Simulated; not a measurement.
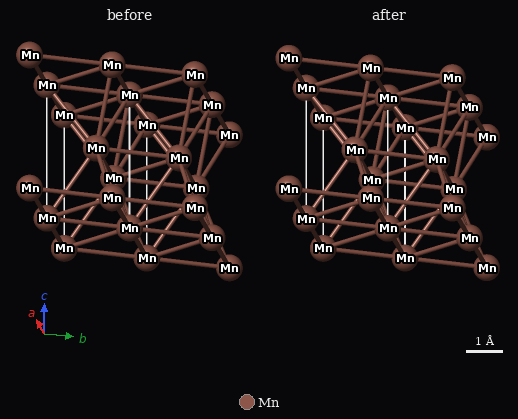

The structure of solid Mn (a generated structure, set up in P6_3/mmc) (coarse preliminary run) before (left) and after (right) a relaxation, at one scale.

A ball-and-stick model of the cell of the calculation, repeated 2 × 2 × 1 with one cell outlined, seen from a free direction.

Computed with an electronic-structure code, DFT PBEsol, scalar-relativistic, plane waves, PAW. Set-up: plane-wave cutoff 420 eV; k-point mesh 9 × 9 × 6; occupations gaussian; smearing width 0.1 eV; no spin polarisation; cell and atoms relaxed; force threshold 0.05 eV/Å; at most 80 steps.

### Summarise the run.

No atom moves by more than 0.005 Å relative to the cell. Cell: a = b 2.478 → 2.451 Å (−1.1 %), c 4.046 → 3.966 Å (−2.0 %). Volume −4.1 %. Near-neighbour distances that change, for instance: Mn–Mn 2.478 → 2.436 Å. The space group stays P6_3/mmc (No. 194). After 2 accepted moves (3 points after the start) the energy has fallen by 16.6 meV per atom. All forces vanish by symmetry, so only the cell relaxes. The pressure goes from −11.46 to 0.31 GPa. The SCF was repeated once at an unchanged geometry on a basis and grid sized afresh for the cell, which shifted the energy by 0.1 meV per atom at most.

Cost: the PBEsol cell relaxation behind this (2 atoms in its input) needed 3 s on 2 threads of Arm Neoverse V2. Launch command: `dft run input.yaml --threads 2 --pin off --max-ram 4096MiB --backend cpu --events-out ev --progress --plain --runs-dir out`. The host was shared, and the program was a development build.
